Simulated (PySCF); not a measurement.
C$_{13}$H$_{19}$Cl$_{3}$: NMR shielding calculation

The run: NMR shielding calculation of C$_{13}$H$_{19}$Cl$_{3}$, SMILES C=C[C@@](Cl)(C[C@@](C)(Cl)C=C)C[C@](C)(Cl)C=C. Method and program: GIAO KT2/6-31G* NMR shielding, non-relativistic, gas phase (PySCF 2.14.0).

The geometry comes from this level: GFN2-xTB. Figures and captions count atoms from 1; the log counts them from 0 in places.

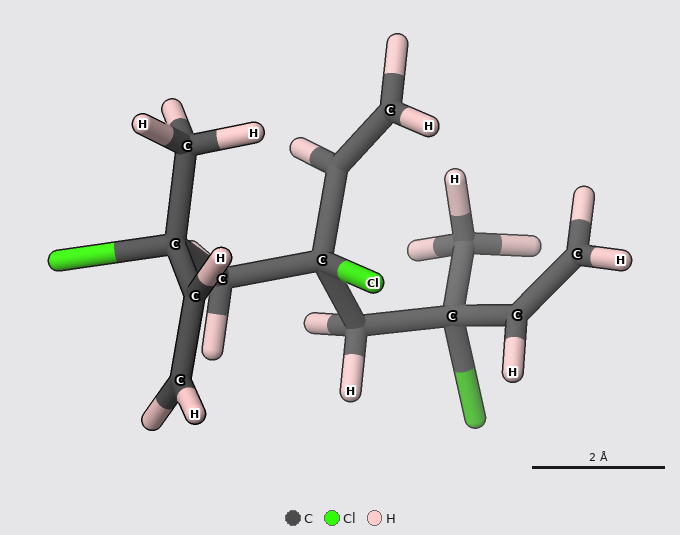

**Figure 1.** The structure (stick view, seen at a tilt).

Key numbers:

| quantity | value |
| --- | --- |
| outcome | converged |
| total energy | −1906.532490 hartree |
| HOMO | −5.77 eV |
| LUMO | −1.38 eV |
| dipole moment | 2.66 D |
| isotropic shielding, C | 61.6 to 165.5 ppm |
| isotropic shielding, Cl | 595.2 to 743.3 ppm |
| isotropic shielding, H | 25.8 to 31.2 ppm |
| hardware | 1 CPU thread, shared host |
| wall time | 2.2 min |
| peak memory | 1.4 GiB |

Input:
```
{"job": {"xc": "KT2", "basis": "6-31G*", "kind": "nmr", "pop": false}, "charge": 0, "multiplicity": 1}
C     -0.652362    -2.251468     0.211361
C     -0.294189    -1.274696    -0.600976
C      0.101661     0.120301    -0.220598
Cl     0.252133     0.265647     1.560140
C      1.448369     0.509306    -0.868210
C      2.731040    -0.070363    -0.251543
C      2.730668    -1.584416    -0.131698
Cl     4.038310     0.352340    -1.455881
C      3.110640     0.583361     1.047144
C      3.348479     1.873644     1.200378
C     -0.928560     1.166899    -0.701035
C     -2.411588     0.937615    -0.366450
C     -3.086124    -0.091274    -1.257896
Cl    -3.213606     2.535471    -0.771148
C     -2.651875     0.755649     1.098270
C     -3.290506    -0.252518     1.663527
H     -0.694316    -2.123583     1.279216
H     -0.922418    -3.222176    -0.167794
H     -0.269730    -1.439049    -1.671028
H      1.406553     0.202457    -1.915985
H      1.542420     1.596627    -0.844385
H      3.723121    -1.931899     0.147868
H      2.024004    -1.894510     0.633719
H      2.454723    -2.047464    -1.075863
H      3.212843    -0.090236     1.885926
H      3.285685     2.572093     0.382003
H      3.628244     2.282876     2.154916
H     -0.633774     2.126592    -0.270180
H     -0.840735     1.249864    -1.787126
H     -4.159155    -0.085382    -1.082215
H     -2.908636     0.148442    -2.303871
H     -2.698082    -1.084214    -1.052633
H     -2.279931     1.567723     1.708056
H     -3.685223    -1.083856     1.106358
H     -3.429516    -0.287251     2.730198
```

The first line tells a small driver script what to run in PySCF; the rest is the geometry in Å.

Run as:
```bash
OMP_NUM_THREADS=1 python <driver script> task.json out
```

The program's output:
```
coarse grid: 30776 points
cycle   1  E = -1906.7096629548  dE =  1.613e+00  |g| = 7.864e-01  |ddm| = 5.592e+00
cycle   2  E = -1906.6138232399  dE =  9.584e-02  |g| = 9.948e-01  |ddm| = 2.063e+00
cycle   3  E = -1906.8714757188  dE = -2.577e-01  |g| = 2.168e-01  |ddm| = 1.201e+00
cycle   4  E = -1906.8837213139  dE = -1.225e-02  |g| = 6.592e-02  |ddm| = 3.211e-01
cycle   5  E = -1906.8848563425  dE = -1.135e-03  |g| = 1.737e-02  |ddm| = 8.978e-02
cycle   6  E = -1906.8849320584  dE = -7.572e-05  |g| = 5.031e-03  |ddm| = 2.516e-02
cycle   7  E = -1906.8849377341  dE = -5.676e-06  |g| = 1.946e-03  |ddm| = 8.858e-03
final grid: 283016 points
cycle   8  E = -1906.5323088717  dE = -2.194e-04  |g| = 2.527e-02  |ddm| = 1.069e-01
cycle   9  E = -1906.5317445164  dE =  5.644e-04  |g| = 5.141e-02  |ddm| = 1.037e-01
cycle  10  E = -1906.5324650659  dE = -7.205e-04  |g| = 9.363e-03  |ddm| = 7.505e-02
cycle  11  E = -1906.5324893662  dE = -2.430e-05  |g| = 1.811e-03  |ddm| = 1.204e-02
cycle  12  E = -1906.5324903213  dE = -9.552e-07  |g| = 2.863e-04  |ddm| = 2.414e-03
cycle  13  E = -1906.5324903416  dE = -2.024e-08  |g| = 1.108e-04  |ddm| = 4.544e-04
cycle  14  E = -1906.5324903439  dE = -2.336e-09  |g| = 6.320e-05  |ddm| = 1.736e-04
cycle  15  E = -1906.5324903450  dE = -1.100e-09  |g| = 9.468e-06  |ddm| = 7.332e-05
cycle  16  E = -1906.5324903450  dE = -1.683e-11  |g| = 3.998e-06  |ddm| = 1.496e-05
```

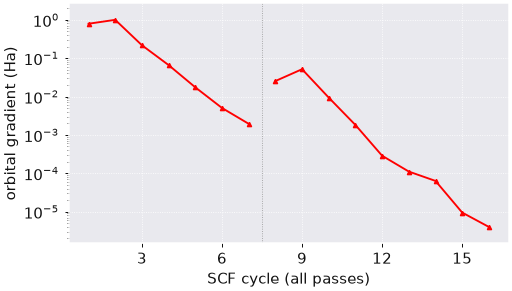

**Figure 2.** Convergence of the self-consistent field: orbital gradient against the SCF cycle. The dotted line marks the change from a coarse to the final integration grid. The first 7 cycles use a coarse grid, the final grid takes over at cycle 8, and the field converges after 16 cycles in all.

```
converged SCF energy = -1906.5324903450

GIAO shielding tensors (ppm)
atom      isotropic    diamagn.    paramagn.     s11        s22        s33       span
  0 C       88.528     261.802    -173.274     -0.466     86.555    179.494    179.960
  1 C       67.784     258.472    -190.688    -22.718     73.709    152.361    175.079
  2 C      122.404     249.485    -127.081    111.406    111.940    143.865     32.460
  3 Cl     743.309    1154.928    -411.618    620.605    762.876    846.446    225.841
  4 C      132.822     251.316    -118.494    107.877    128.658    161.931     54.055
  5 C      126.226     241.417    -115.191    104.848    111.347    162.483     57.635
  6 C      160.305     251.683     -91.378    147.172    157.705    176.039     28.868
  7 Cl     595.230    1145.517    -550.288    318.965    446.557   1020.167    701.202
  8 C       61.551     252.491    -190.940    -37.243     73.158    148.738    185.981
  9 C       88.988     258.918    -169.930     -1.980     90.180    178.765    180.745
 10 C      137.200     251.053    -113.853    117.405    130.255    163.942     46.537
 11 C      124.363     241.593    -117.230    101.920    110.035    161.134     59.214
 12 C      165.523     252.109     -86.586    151.919    160.842    183.808     31.889
 13 Cl     612.839    1145.674    -532.835    343.917    467.035   1027.563    683.646
 14 C       65.126     254.619    -189.493    -29.680     69.970    155.088    184.768
 15 C       96.508     258.368    -161.859     16.168     93.643    179.714    163.545
 16 H       26.741      36.620      -9.880     22.152     26.608     31.462      9.309
 17 H       27.212      31.551      -4.339     23.826     27.141     30.668      6.843
 18 H       26.409      34.789      -8.380     23.332     27.534     28.361      5.029
 19 H       29.675      34.272      -4.597     25.082     30.748     33.194      8.113
 20 H       29.263      35.937      -6.674     25.445     29.309     33.036      7.590
 21 H       30.543      30.371       0.173     26.601     29.120     35.909      9.308
 22 H       30.411      32.944      -2.533     24.391     31.973     34.868     10.477
 23 H       31.184      31.391      -0.207     27.905     30.597     35.050      7.146
 24 H       25.859      31.069      -5.210     22.291     26.260     29.027      6.736
 25 H       26.807      33.195      -6.389     22.184     26.317     31.919      9.735
 26 H       27.091      29.555      -2.464     24.270     26.539     30.464      6.194
 27 H       29.509      34.373      -4.864     24.598     30.151     33.778      9.180
 28 H       29.881      34.581      -4.700     25.750     30.623     33.272      7.522
 29 H       30.542      30.574      -0.032     27.270     28.127     36.229      8.959
 30 H       31.107      31.467      -0.360     28.920     29.036     35.366      6.446
 31 H       29.793      33.130      -3.338     23.972     30.510     34.895     10.923
 32 H       25.764      32.197      -6.433     21.754     27.057     28.480      6.726
 33 H       27.546      33.166      -5.619     23.827     26.862     31.950      8.124
 34 H       27.518      30.222      -2.703     24.694     26.374     31.487      6.793
```

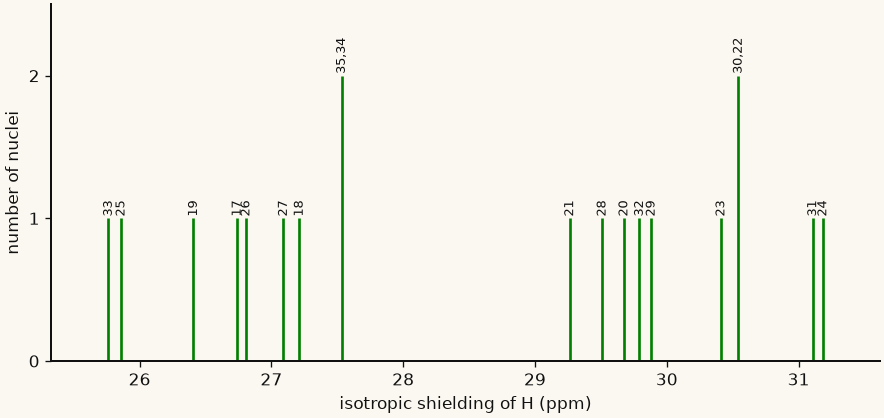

**Figure 3.** Isotropic shieldings of the hydrogen nuclei in this fixed geometry, labelled by atom number; shielding grows to the right, so chemical shift grows to the left. The least shielded is H33 (25.8 ppm), the most shielded H24 (31.2 ppm).

Hardware used: one thread of Intel Xeon 6975P-C. The machine was shared with other jobs.
